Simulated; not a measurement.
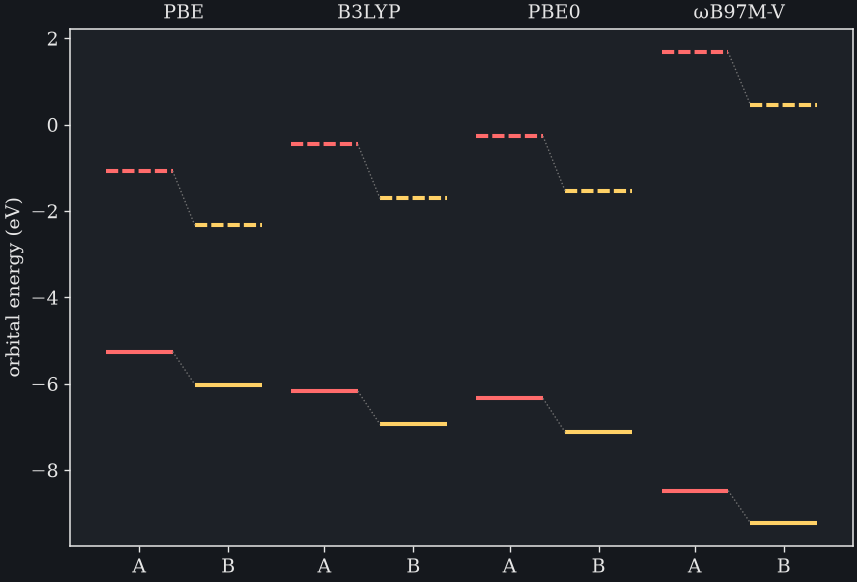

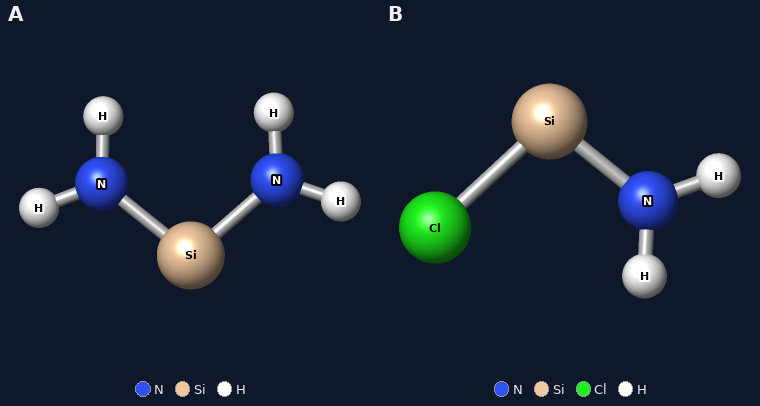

One change: A, SiN₂H₄ (SMILES N[Si]N), becomes B, SiNH₂Cl (SMILES N[Si]Cl). NH₂ on Si is replaced by Cl. HOMO (solid) and LUMO (dashed) computed in def2-TZVPP at PBE0-D4/def2-TZVP geometries, both minima by their frequencies, gas phase. Empty levels above zero depend strongly on the basis.

> What does the change do to HOMO and LUMO?

PBE: the HOMO falls by 0.76 eV, the LUMO falls by 1.26 eV, and the separation goes from 4.18 to 3.69 eV. B3LYP: the HOMO falls by 0.77 eV, the LUMO falls by 1.25 eV, and the separation goes from 5.72 to 5.23 eV. PBE0: the HOMO falls by 0.78 eV, the LUMO falls by 1.27 eV, and the separation goes from 6.07 to 5.59 eV. ωB97M-V: the HOMO falls by 0.75 eV, the LUMO falls by 1.21 eV, and the separation goes from 10.16 to 9.69 eV.

> Do the functionals agree on the effect?

They agree on the direction for both levels; the HOMO shift lies between −0.78 and −0.75 eV and the LUMO shift between −1.27 and −1.21 eV, while the separations themselves differ by up to 6.0 eV between functionals.
